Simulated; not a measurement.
# Geometry relaxation, with input and output: C$_{2}$H$_{4}$Ga

System: C$_{2}$H$_{4}$Ga, multiplicity 2.
Method: r2SCAN/def2-SVP, UKS.

Figures and captions count atoms from 1; the log counts them from 0 in places.

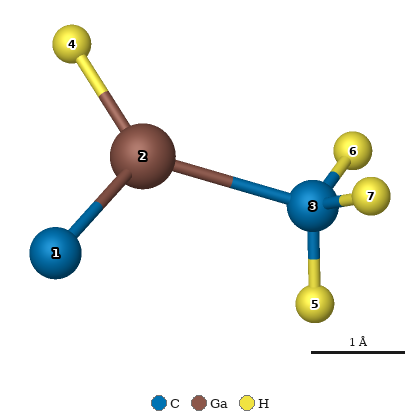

Fig. 1: The starting structure (ball-and-stick view, seen at a tilt; atoms are numbered from 1 in the order of the input). Sticks mark near contacts. Bond lengths as drawn: C–Ga 1.93 to 1.96 Å, C–H 1.09 Å and Ga–H 1.56 Å.

**Results in brief**

```tsv
quantity	value
outcome	converged
total energy	−2002.891548 hartree
basis functions	80
largest force	0.010 eV/Å
⟨S²⟩	1.470
SCF solution under orbital rotations	stable
dipole moment	1.99 D
hardware	1 thread of Arm Neoverse V1, 24 GiB of memory available, shared host
wall time	13 min
peak memory	0.22 GiB
```

⟨S²⟩ is 1.47 against 0.75 for a pure state: the solution is spin-contaminated.

**The input**
```yaml
basis:
  gaussian: {orbitals: def2-SVP}
crystal:
  periodic: [false, false, false]
  atoms:
    - symbol: C
      position_ang: [0.950000, 0.745200, -1.062800]
    - symbol: Ga
      position_ang: [0.068800, 0.611200, 0.643700]
    - symbol: C
      position_ang: [-1.036100, -0.972500, 0.966400]
    - symbol: H
      position_ang: [0.292600, 1.783100, 1.655500]
    - symbol: H
      position_ang: [-0.451400, -1.877200, 0.782100]
    - symbol: H
      position_ang: [-1.435200, -1.006300, 1.980000]
    - symbol: H
      position_ang: [-1.871000, -0.983500, 0.260000]
magnetization: {spin_polarized: true, initial_magnetization: 1}
hamiltonian: {xc: r2scan}
relax: {}
```

Launched with:
```bash
dft run input.yaml --threads 1 --pin off --max-ram 3480MiB --events-out events.jsonl --progress --plain --runs-dir runs
```

**The program's output**
```
The last accepted step is kept in runs//last_step.txt (removed where the run ends without a failure and the disk answers)
Functional definition: r2SCAN
  name "r2SCAN"
  parameter k0 = 0.174
  parameter k1 = 0.065
  parameter a1 = 4.9479
  exchange = r2scan_x(k0 = k0, k1 = k1, a1 = a1)
  correlation = r2scan_c
903 factors; their error is unknown
mean field evaluation 1: about -54494.2254 eV, gradient 3.9e1 eV
mean field evaluation 2: about -54481.3930 eV, gradient 5.8e1 eV
mean field evaluation 4: about -54500.7679 eV, gradient 7.2e0 eV
mean field evaluation 8: about -54501.1029 eV, gradient 3.0e-1 eV
mean field evaluation 16: about -54501.4312 eV, gradient 5.1e-5 eV
mean field evaluation 32: about -54501.4180 eV, gradient 1.3e0 eV
mean field -54501.43122683 eV, -2002.8906551890 hartree, gradient 9.4e-6 eV, S^2 1.479683; 6 other end points of the search recorded, 0 dependent functions left out
the calculation of the forces begins
reference -54501.43123920 eV, -2002.8906556436 hartree; 24, 23 occupied and 56, 57 virtual orbitals, 903 factors
relax step   1: F+E_penalty+E_count = -54501.43122683 eV  Δ(F+E_penalty+E_count) = +0.000e0 eV  max|allowed force component| = 4.833e-1 eV/Å  Δτ_max = 0.0000 Å  (227 SCF iters, accepted)
these checks for a lower state are left out or cut short: starts, cluster_reference, orbital_swaps, neighbouring_geometries, increment
903 factors; their error is unknown
mean field evaluation 64: about -54501.4445 eV, gradient 4.4e-5 eV
mean field -54501.44451148 eV, -2002.8911433911 hartree, gradient 1.1e-5 eV, S^2 1.476126; 1 other end points of the search recorded, 0 dependent functions left out
[... from here on the field's lines of each further geometry are left out, up to the last ...]
relax step   2: F+E_penalty+E_count = -54501.44451148 eV  Δ(F+E_penalty+E_count) = -1.328e-2 eV  max|allowed force component| = 2.074e-1 eV/Å  Δτ_max = 0.0306 Å  (130 SCF iters, accepted)
relax step   3: F+E_penalty+E_count = -54501.44748187 eV  Δ(F+E_penalty+E_count) = -2.970e-3 eV  max|allowed force component| = 1.822e-2 eV/Å  Δτ_max = 0.0312 Å  (126 SCF iters, accepted)
relax step   4: F+E_penalty+E_count = -54501.44764606 eV  Δ(F+E_penalty+E_count) = -1.642e-4 eV  max|allowed force component| = 7.584e-3 eV/Å  Δτ_max = 0.0176 Å  (126 SCF iters, accepted)
relax step   5: F+E_penalty+E_count = -54501.44786189 eV  Δ(F+E_penalty+E_count) = -2.158e-4 eV  max|allowed force component| = 3.620e-2 eV/Å  Δτ_max = 0.0360 Å  (126 SCF iters, accepted)
relax step   6: F+E_penalty+E_count = -54501.44669608 eV  Δ(F+E_penalty+E_count) = +1.166e-3 eV  max|allowed force component| = 1.753e-1 eV/Å  Δτ_max = 0.0984 Å  (135 SCF iters, rejected (line search))
relax step   7: F+E_penalty+E_count = -54501.44364770 eV  Δ(F+E_penalty+E_count) = +4.214e-3 eV  max|allowed force component| = 1.990e-1 eV/Å  Δτ_max = 0.0300 Å  (134 SCF iters, rejected (line search))
relax step   8: F+E_penalty+E_count = -54501.44810056 eV  Δ(F+E_penalty+E_count) = -2.387e-4 eV  max|allowed force component| = 1.642e-2 eV/Å  Δτ_max = 0.0150 Å  (124 SCF iters, accepted)
relax step   9: F+E_penalty+E_count = -54501.44876120 eV  Δ(F+E_penalty+E_count) = -6.606e-4 eV  max|allowed force component| = 1.054e-1 eV/Å  Δτ_max = 0.0984 Å  (131 SCF iters, accepted)
relax step  10: F+E_penalty+E_count = -54501.44932702 eV  Δ(F+E_penalty+E_count) = -5.658e-4 eV  max|allowed force component| = 6.155e-2 eV/Å  Δτ_max = 0.0052 Å  (114 SCF iters, accepted)
relax step  11: F+E_penalty+E_count = -54501.45030790 eV  Δ(F+E_penalty+E_count) = -9.809e-4 eV  max|allowed force component| = 6.027e-3 eV/Å  Δτ_max = 0.0409 Å  (124 SCF iters, accepted)
relax step  12: F+E_penalty+E_count = -54501.44164377 eV  Δ(F+E_penalty+E_count) = +8.664e-3 eV  max|allowed force component| = 4.830e-1 eV/Å  Δτ_max = 0.1978 Å  (137 SCF iters, rejected (line search))
relax step  13: F+E_penalty+E_count = -54501.45137658 eV  Δ(F+E_penalty+E_count) = -1.069e-3 eV  max|allowed force component| = 6.239e-2 eV/Å  Δτ_max = 0.0892 Å  (130 SCF iters, accepted)
relax step  14: F+E_penalty+E_count = -54501.44961652 eV  Δ(F+E_penalty+E_count) = +1.760e-3 eV  max|allowed force component| = 2.175e-1 eV/Å  Δτ_max = 0.0954 Å  (130 SCF iters, rejected (line search))
relax step  15: F+E_penalty+E_count = -54501.45258257 eV  Δ(F+E_penalty+E_count) = -1.206e-3 eV  max|allowed force component| = 3.908e-2 eV/Å  Δτ_max = 0.0462 Å  (129 SCF iters, accepted)
relax step  16: F+E_penalty+E_count = -54501.45303316 eV  Δ(F+E_penalty+E_count) = -4.506e-4 eV  max|allowed force component| = 9.184e-2 eV/Å  Δτ_max = 0.0488 Å  (158 SCF iters, accepted)
relax step  17: F+E_penalty+E_count = -54501.45345385 eV  Δ(F+E_penalty+E_count) = -4.207e-4 eV  max|allowed force component| = 7.352e-2 eV/Å  Δτ_max = 0.0170 Å  (134 SCF iters, accepted)
relax step  18: F+E_penalty+E_count = -54501.45441492 eV  Δ(F+E_penalty+E_count) = -9.611e-4 eV  max|allowed force component| = 4.614e-2 eV/Å  Δτ_max = 0.0573 Å  (170 SCF iters, accepted)
relax step  19: F+E_penalty+E_count = -54501.45472137 eV  Δ(F+E_penalty+E_count) = -3.065e-4 eV  max|allowed force component| = 9.779e-2 eV/Å  Δτ_max = 0.0702 Å  (165 SCF iters, accepted)
relax step  20: F+E_penalty+E_count = -54501.45505441 eV  Δ(F+E_penalty+E_count) = -3.330e-4 eV  max|allowed force component| = 4.780e-2 eV/Å  Δτ_max = 0.0064 Å  (132 SCF iters, accepted)
relax step  21: F+E_penalty+E_count = -54501.45527741 eV  Δ(F+E_penalty+E_count) = -2.230e-4 eV  max|allowed force component| = 6.106e-3 eV/Å  Δτ_max = 0.0137 Å  (131 SCF iters, accepted)
relax step  22: F+E_penalty+E_count = -54501.45541170 eV  Δ(F+E_penalty+E_count) = -1.343e-4 eV  max|allowed force component| = 1.177e-2 eV/Å  Δτ_max = 0.0311 Å  (162 SCF iters, accepted)
relax step  23: F+E_penalty+E_count = -54501.45545828 eV  Δ(F+E_penalty+E_count) = -4.658e-5 eV  max|allowed force component| = 2.967e-2 eV/Å  Δτ_max = 0.0340 Å  (164 SCF iters, accepted)
the calculation of the forces begins
reference -54501.45551030 eV, -2002.8915475901 hartree; 24, 23 occupied and 56, 57 virtual orbitals, 903 factors
relax step  24: F+E_penalty+E_count = -54501.45549803 eV  Δ(F+E_penalty+E_count) = -3.975e-5 eV  max|allowed force component| = 9.966e-3 eV/Å  Δτ_max = 0.0021 Å  (142 SCF iters, accepted)
903 factors; their error is unknown
mean field evaluation 608: about -54501.4244 eV, gradient 1.2e0 eV
```

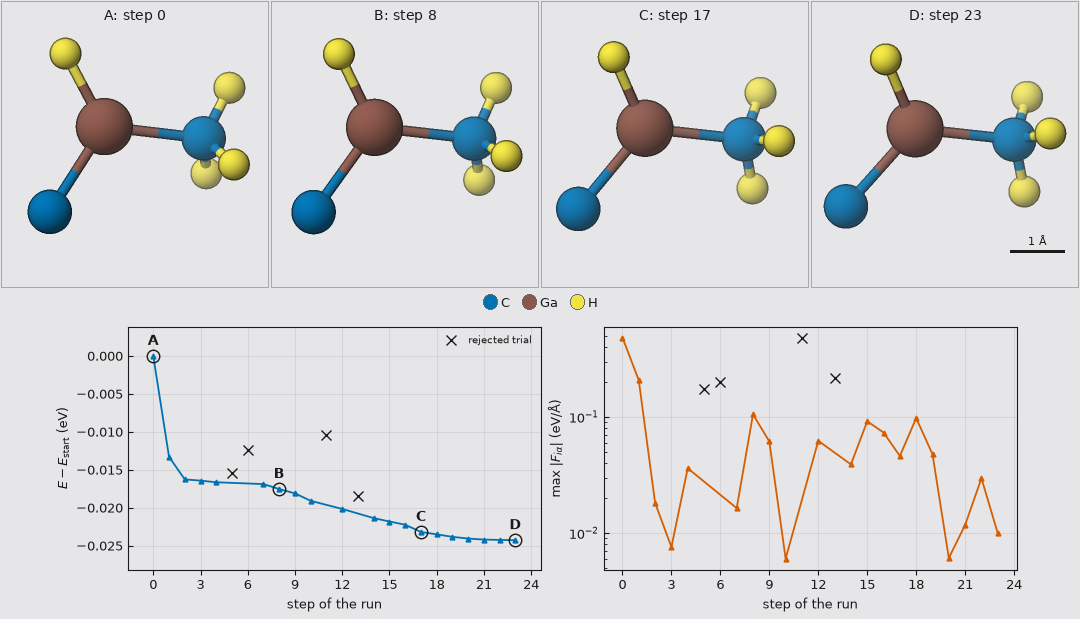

Fig. 2: Frames of the relaxation (ball-and-stick view, seen at a tilt) above the curves, on which the letters mark them (the first geometry is step 0 here and step 1 in the log).

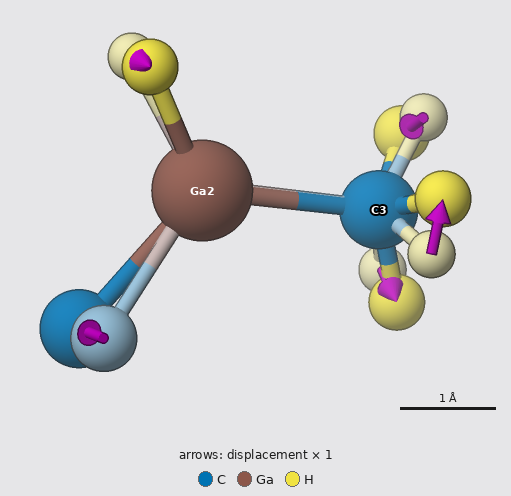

Fig. 3: Start (faint) and end (solid) with the displacements as pink arrows, at true length (ball-and-stick view, seen at a tilt). The two geometries are laid on each other by the best rigid fit. After 23 geometry steps the energy has fallen by 0.024 eV. Largest force component: 0.48 eV/Å at the start, 0.01 eV/Å at the end. The line search rejected the trial steps at points 5, 6, 11, 13 (counted from 0) and went back. The atom that moves furthest after the best rigid fit is H7 (0.60 Å). Largest moves by element: H 0.60 Å, C 0.59 Å, Ga 0.06 Å. Among the contacts that change: C1–Ga2 1.925 → 1.962 Å, C3–H5 1.093 → 1.099 Å, Ga2–H4 1.564 → 1.569 Å, Ga2–C3 1.958 → 1.963 Å. Among the angles that change: C1–Ga2–C3 117.4° → 120.9°, Ga2–C3–H6 112.6° → 109.4°, Ga2–C3–H5 109.9° → 112.7°. (Atoms are counted from 1 in the order of the input.)

```
mean field -54501.45549803 eV, -2002.8915471393 hartree, gradient 2.6e-6 eV, S^2 1.470083; 8 other end points of the search recorded, 0 dependent functions left out
the calculation of the forces begins
reference -54501.45551030 eV, -2002.8915475901 hartree; 24, 23 occupied and 56, 57 virtual orbitals, 903 factors
Total energy: -54501.45551030 eV, -2002.8915475901 hartree
Atom 0 at     1.449528     0.590885    -0.774423 Å, force    -0.004386    -0.000321     0.004485 eV/Å
Atom 1 at     0.040063     0.610340     0.590431 Å, force     0.002463     0.002418    -0.002290 eV/Å
Atom 2 at    -1.036226    -0.991033     0.950221 Å, force    -0.002228     0.003738     0.007967 eV/Å
Atom 3 at    -0.155033     1.970048     1.349333 Å, force     0.000626    -0.002797    -0.002154 eV/Å
Atom 4 at    -0.737995    -1.850746     0.334100 Å, force    -0.004084     0.001886     0.002387 eV/Å
Atom 5 at    -0.943716    -1.263068     2.014603 Å, force    -0.000774    -0.000581    -0.009966 eV/Å
Atom 6 at    -2.098921    -0.766426     0.760635 Å, force     0.008383    -0.004344    -0.000429 eV/Å
Dipole moment:    -0.308947    -0.134062     0.240424 e Å
```

**Trajectory as extended XYZ (Å, eV, eV/Å), 15 of the 24 frames kept, from step=1 to step=24**
```
7
Properties=species:S:1:pos:R:3:forces:R:3 step=1 energy=-54501.43123
C     0.9500    0.7452   -1.0628    0.2682   0.0675  -0.4833
Ga    0.0688    0.6112    0.6437   -0.2055  -0.0115   0.4232
C    -1.0361   -0.9725    0.9664    0.1005   0.1371  -0.0630
H     0.2926    1.7831    1.6555    0.0041   0.0311   0.0276
H    -0.4514   -1.8772    0.7821    0.1634  -0.2475  -0.0375
H    -1.4352   -1.0063    1.9800   -0.1041   0.0140   0.3168
H    -1.8710   -0.9835    0.2600   -0.2266   0.0092  -0.1838
7
Properties=species:S:1:pos:R:3:forces:R:3 step=3 energy=-54501.44748
C     0.9904    0.7850   -1.0868    0.0031   0.0060   0.0036
Ga    0.0685    0.6054    0.6368   -0.0087  -0.0182  -0.0042
C    -1.0419   -0.9813    0.9675    0.0038   0.0007  -0.0033
H     0.2850    1.7788    1.6545    0.0010   0.0029  -0.0020
H    -0.4611   -1.9002    0.7891   -0.0043   0.0071   0.0023
H    -1.4300   -0.9956    1.9964    0.0012  -0.0007  -0.0042
H    -1.8933   -0.9920    0.2674    0.0039   0.0022   0.0077
7
Properties=species:S:1:pos:R:3:forces:R:3 step=4 energy=-54501.44765
C     1.0067    0.7855   -1.0802   -0.0007  -0.0005   0.0043
Ga    0.0674    0.6020    0.6337    0.0046   0.0076   0.0015
C    -1.0418   -0.9829    0.9686    0.0022   0.0004  -0.0064
H     0.2724    1.7837    1.6451   -0.0007  -0.0004  -0.0033
H    -0.4672   -1.9025    0.7767   -0.0038  -0.0038  -0.0002
H    -1.4179   -1.0019    2.0017    0.0014  -0.0002   0.0024
H    -1.9019   -0.9839    0.2794   -0.0029  -0.0031   0.0017
7
Properties=species:S:1:pos:R:3:forces:R:3 step=6 energy=-54501.44670 accepted=F
C     1.1259    0.7553   -1.0260   -0.0414  -0.0214   0.0451
Ga    0.0589    0.5950    0.6185    0.0796   0.1078   0.0113
C    -1.0386   -0.9909    0.9707   -0.1300  -0.1343  -0.0383
H     0.1710    1.8352    1.5835   -0.0189  -0.0565  -0.0446
H    -0.5147   -1.9157    0.6660   -0.1017   0.1382   0.0546
H    -1.3135   -1.0566    2.0385    0.0371  -0.0055  -0.1548
H    -1.9713   -0.9224    0.3737    0.1753  -0.0283   0.1266
7
Properties=species:S:1:pos:R:3:forces:R:3 step=8 energy=-54501.44810
C     1.0491    0.7703   -1.0603   -0.0004  -0.0050   0.0024
Ga    0.0665    0.6004    0.6303    0.0057   0.0164   0.0023
C    -1.0397   -0.9856    0.9688   -0.0041  -0.0059  -0.0024
H     0.2321    1.8047    1.6230   -0.0031  -0.0049  -0.0037
H    -0.4856   -1.9076    0.7338   -0.0052   0.0025  -0.0009
H    -1.3779   -1.0230    2.0147    0.0028  -0.0025  -0.0039
H    -1.9269   -0.9591    0.3146    0.0043  -0.0007   0.0061
7
Properties=species:S:1:pos:R:3:forces:R:3 step=9 energy=-54501.44876
C     1.1236    0.7191   -1.0225   -0.0126   0.0042   0.0289
Ga    0.0636    0.6069    0.6280    0.0103  -0.0009  -0.0014
C    -1.0333   -0.9874    0.9678   -0.0628  -0.0706  -0.0176
H     0.1503    1.8468    1.5882   -0.0021  -0.0190  -0.0261
H    -0.5180   -1.9089    0.6451   -0.0620   0.1032   0.0397
H    -1.2988   -1.0688    2.0354    0.0239  -0.0035  -0.1016
H    -1.9697   -0.9077    0.3830    0.1054  -0.0135   0.0781
7
Properties=species:S:1:pos:R:3:forces:R:3 step=11 energy=-54501.45031
C     1.1560    0.7116   -1.0009    0.0060  -0.0008  -0.0018
Ga    0.0624    0.6033    0.6245    0.0013   0.0054   0.0022
C    -1.0329   -0.9891    0.9670    0.0003  -0.0026   0.0013
H     0.1204    1.8583    1.5642   -0.0029   0.0003  -0.0031
H    -0.5381   -1.9064    0.6154   -0.0003  -0.0002  -0.0038
H    -1.2661   -1.0866    2.0376    0.0004  -0.0034   0.0014
H    -1.9840   -0.8912    0.4171   -0.0048   0.0014   0.0038
7
Properties=species:S:1:pos:R:3:forces:R:3 step=13 energy=-54501.45138
C     1.2290    0.6832   -0.9582   -0.0295   0.0015   0.0212
Ga    0.0495    0.6090    0.6115    0.0624  -0.0253   0.0077
C    -1.0321   -0.9911    0.9647   -0.0471  -0.0035  -0.0069
H     0.0604    1.8843    1.5253   -0.0184   0.0088  -0.0126
H    -0.5739   -1.9007    0.5478   -0.0137   0.0276   0.0072
H    -1.1956   -1.1245    2.0461    0.0120   0.0066  -0.0430
H    -2.0196   -0.8600    0.4877    0.0343  -0.0158   0.0264
7
Properties=species:S:1:pos:R:3:forces:R:3 step=14 energy=-54501.44962 accepted=F
C     1.2819    0.6607   -0.9263   -0.0218  -0.0117   0.0740
Ga    0.0724    0.5963    0.6239   -0.0476   0.0969  -0.0645
C    -1.0284   -0.9937    0.9641   -0.1051  -0.1265   0.0091
H    -0.0149    1.9174    1.4770    0.0308  -0.0760  -0.0276
H    -0.6148   -1.8990    0.4841   -0.0865   0.1439   0.0982
H    -1.1352   -1.1655    2.0518    0.0126   0.0040  -0.1816
H    -2.0434   -0.8162    0.5502    0.2175  -0.0306   0.0924
7
Properties=species:S:1:pos:R:3:forces:R:3 step=16 energy=-54501.45303
C     1.2930    0.6559   -0.9131   -0.0126  -0.0027   0.0222
Ga    0.0555    0.6033    0.6109    0.0177   0.0488   0.0027
C    -1.0297   -0.9931    0.9624   -0.0686  -0.0509  -0.0094
H    -0.0126    1.9146    1.4756    0.0011  -0.0356  -0.0253
H    -0.6186   -1.8939    0.4795   -0.0372   0.0617   0.0426
H    -1.1235   -1.1659    2.0479    0.0077   0.0012  -0.0780
H    -2.0465   -0.8208    0.5618    0.0918  -0.0225   0.0452
7
Properties=species:S:1:pos:R:3:forces:R:3 step=17 energy=-54501.45345
C     1.3043    0.6503   -0.9038   -0.0082  -0.0032   0.0209
Ga    0.0563    0.6034    0.6115    0.0058   0.0383  -0.0093
C    -1.0295   -0.9930    0.9618   -0.0528  -0.0423  -0.0083
H    -0.0251    1.9199    1.4653    0.0033  -0.0267  -0.0149
H    -0.6275   -1.8909    0.4674   -0.0269   0.0480   0.0355
H    -1.1104   -1.1746    2.0465    0.0053   0.0006  -0.0604
H    -2.0504   -0.8151    0.5762    0.0735  -0.0148   0.0365
7
Properties=species:S:1:pos:R:3:forces:R:3 step=19 energy=-54501.45472
C     1.3960    0.6065   -0.8269   -0.0195   0.0028   0.0293
Ga    0.0476    0.6106    0.6016    0.0080  -0.0170  -0.0341
C    -1.0315   -0.9911    0.9549   -0.0694  -0.0404   0.0291
H    -0.1113    1.9540    1.3947    0.0039   0.0074   0.0047
H    -0.6932   -1.8657    0.3785   -0.0189   0.0466   0.0382
H    -1.0055   -1.2336    2.0324   -0.0017   0.0190  -0.0978
H    -2.0844   -0.7807    0.6897    0.0976  -0.0184   0.0306
7
Properties=species:S:1:pos:R:3:forces:R:3 step=21 energy=-54501.45528
C     1.4045    0.6057   -0.8165    0.0011   0.0015   0.0014
Ga    0.0444    0.6097    0.5971   -0.0005  -0.0008   0.0002
C    -1.0335   -0.9914    0.9534    0.0024   0.0061   0.0016
H    -0.1159    1.9552    1.3883   -0.0004  -0.0017  -0.0024
H    -0.7006   -1.8634    0.3735   -0.0024  -0.0022  -0.0007
H    -0.9951   -1.2353    2.0272    0.0016  -0.0024   0.0003
H    -2.0861   -0.7805    0.7020   -0.0018  -0.0006  -0.0004
7
Properties=species:S:1:pos:R:3:forces:R:3 step=22 energy=-54501.45541
C     1.4271    0.5979   -0.7966   -0.0079   0.0013   0.0081
Ga    0.0417    0.6105    0.5933    0.0076  -0.0056  -0.0048
C    -1.0349   -0.9913    0.9516   -0.0011   0.0093   0.0104
H    -0.1352    1.9619    1.3704   -0.0006   0.0016  -0.0021
H    -0.7181   -1.8574    0.3541   -0.0061  -0.0003   0.0009
H    -0.9698   -1.2481    2.0216    0.0005  -0.0006  -0.0118
H    -2.0931   -0.7735    0.7305    0.0075  -0.0057  -0.0008
7
Properties=species:S:1:pos:R:3:forces:R:3 step=24 energy=-54501.45550
C     1.4495    0.5909   -0.7744   -0.0044  -0.0003   0.0045
Ga    0.0401    0.6103    0.5904    0.0025   0.0024  -0.0023
C    -1.0362   -0.9910    0.9502   -0.0022   0.0037   0.0080
H    -0.1550    1.9700    1.3493    0.0006  -0.0028  -0.0022
H    -0.7380   -1.8507    0.3341   -0.0041   0.0019   0.0024
H    -0.9437   -1.2631    2.0146   -0.0008  -0.0006  -0.0100
H    -2.0989   -0.7664    0.7606    0.0084  -0.0043  -0.0004
```
